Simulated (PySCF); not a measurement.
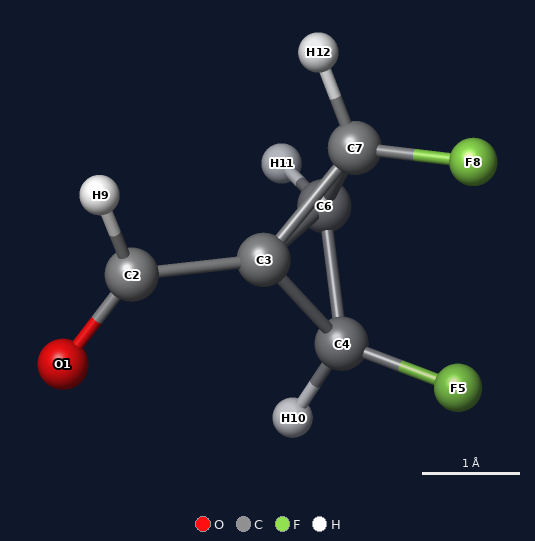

Figure 1. The structure (ball-and-stick view, seen at a tilt; atoms are numbered from 1 in the order of the input).

**C5H4F2O: NMR shielding calculation**

System: C5H4F2O.
Method: GIAO PBE0/pcSseg-1 NMR shielding, non-relativistic, gas phase (PySCF 2.14.0).

The geometry comes from this level: GFN2-xTB. Figures and captions count atoms from 1; the log counts them from 0 in places.

## Output
```
coarse grid: 11168 points
cycle   1  E = -466.9731013415  dE =  1.660e+00  |g| = 9.494e-01  |ddm| = 3.275e+00
cycle   2  E = -466.4540748810  dE =  5.190e-01  |g| = 1.904e+00  |ddm| = 2.972e+00
cycle   3  E = -467.1314021983  dE = -6.773e-01  |g| = 2.171e-01  |ddm| = 2.351e+00
cycle   4  E = -467.1389557437  dE = -7.554e-03  |g| = 9.738e-02  |ddm| = 2.350e-01
cycle   5  E = -467.1404048238  dE = -1.449e-03  |g| = 1.843e-02  |ddm| = 7.125e-02
cycle   6  E = -467.1404674836  dE = -6.266e-05  |g| = 7.134e-03  |ddm| = 2.110e-02
cycle   7  E = -467.1404777974  dE = -1.031e-05  |g| = 1.336e-03  |ddm| = 6.418e-03
cycle   8  E = -467.1404781294  dE = -3.320e-07  |g| = 4.800e-04  |ddm| = 1.933e-03
final grid: 111944 points
cycle   9  E = -467.2100694541  dE = -2.628e-05  |g| = 1.196e-02  |ddm| = 3.138e-02
cycle  10  E = -467.2099941184  dE =  7.534e-05  |g| = 2.341e-02  |ddm| = 2.877e-02
cycle  11  E = -467.2100968638  dE = -1.027e-04  |g| = 2.080e-03  |ddm| = 2.002e-02
cycle  12  E = -467.2100977251  dE = -8.613e-07  |g| = 3.485e-04  |ddm| = 1.710e-03
cycle  13  E = -467.2100977412  dE = -1.608e-08  |g| = 1.581e-04  |ddm| = 4.045e-04
cycle  14  E = -467.2100977452  dE = -4.035e-09  |g| = 2.998e-05  |ddm| = 1.329e-04
cycle  15  E = -467.2100977454  dE = -1.722e-10  |g| = 9.753e-06  |ddm| = 3.966e-05
```

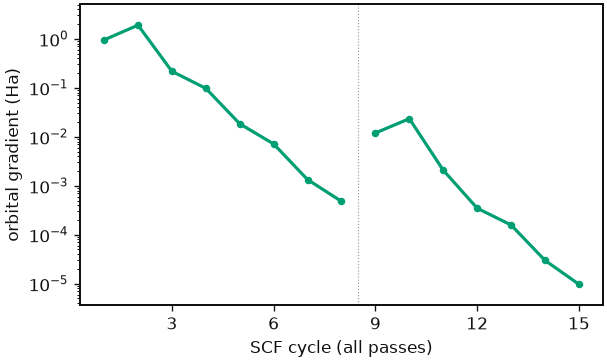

Figure 2. Convergence of the self-consistent field: orbital gradient against the SCF cycle. The dotted line marks the change from a coarse to the final integration grid. The first 8 cycles use a coarse grid, the final grid takes over at cycle 9, and the field converges after 15 cycles in all.

```
converged SCF energy = -467.2100977454

GIAO shielding tensors (ppm)
atom      isotropic    diamagn.    paramagn.     s11        s22        s33       span
  0 O     -372.495     398.328    -770.822  -1036.794   -464.872    384.182   1420.976
  1 C      -10.160     244.806    -254.966   -104.113    -23.465     97.098    201.211
  2 C      143.650     257.125    -113.475    108.607    133.717    188.626     80.019
  3 C       95.009     243.016    -148.006     58.089     83.230    143.709     85.620
  4 F      378.837     469.872     -91.035    350.348    360.879    425.284     74.936
  5 C      137.496     255.461    -117.964    100.873    140.558    171.058     70.185
  6 C       94.137     243.424    -149.287     60.829     80.555    141.027     80.198
  7 F      376.556     469.821     -93.265    341.966    359.325    428.377     86.410
  8 H       21.565      27.405      -5.840     19.095     19.331     26.270      7.176
  9 H       25.439      29.888      -4.449     21.273     25.454     29.590      8.317
 10 H       28.497      31.860      -3.363     24.279     26.117     35.096     10.817
 11 H       25.497      29.914      -4.417     21.048     25.888     29.555      8.506
```

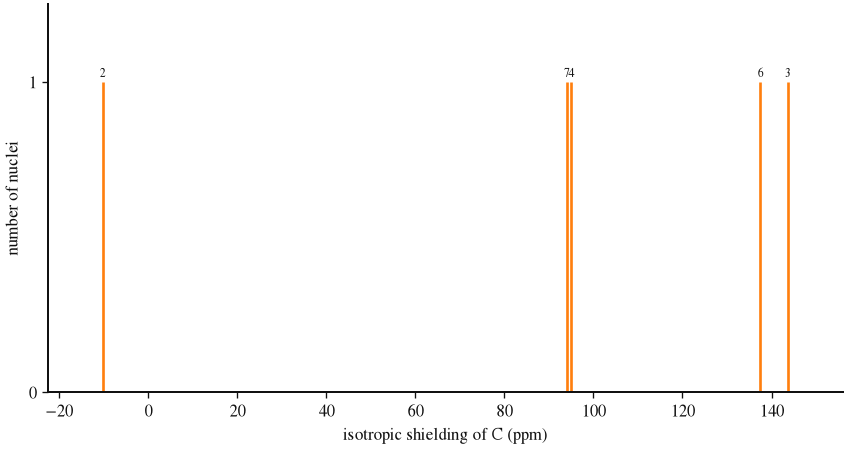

Figure 3. Isotropic shieldings of the carbon nuclei in this fixed geometry, labelled by atom number; shielding grows to the right, so chemical shift grows to the left. The least shielded is C2 (−10.2 ppm), the most shielded C3 (143.6 ppm).

This output came from the following input.

## Input
```
{"job": {"xc": "PBE0", "basis": "pcSseg-1", "kind": "nmr", "pop": false}, "charge": 0, "multiplicity": 1}
O      2.458659    -0.201359     0.897625
C      1.500497     0.516761     0.798413
C      0.324717     0.219522    -0.002664
C     -0.009300    -1.005584    -0.812563
F     -0.341623    -0.874723    -2.115854
C     -0.957781    -0.587465     0.249006
C     -1.027342     0.861912    -0.073988
F     -1.516164     1.279950    -1.264185
H      1.447671     1.498786     1.308139
H      0.588024    -1.902078    -0.676884
H     -1.299588    -1.116313     1.114828
H     -1.325001     1.565982     0.698658
```

The first line tells a small driver script what to run in PySCF; the rest is the geometry in Å.

Launched with:
```bash
OMP_NUM_THREADS=1 python <driver script> task.json out
```

## Key numbers

```csv
quantity,value
outcome,converged
total energy,−467.210098 hartree
HOMO,−7.96 eV
LUMO,−1.67 eV
dipole moment,3.31 D
"isotropic shielding, O",−372.5 ppm
"isotropic shielding, C",−10.2 to 143.6 ppm
"isotropic shielding, F",376.6 to 378.8 ppm
"isotropic shielding, H",21.6 to 28.5 ppm
hardware,"1 CPU thread, shared host"
wall time,16 s
peak memory,0.75 GiB
```

Hardware: one thread of Arm Neoverse V1. The machine was shared with other jobs.
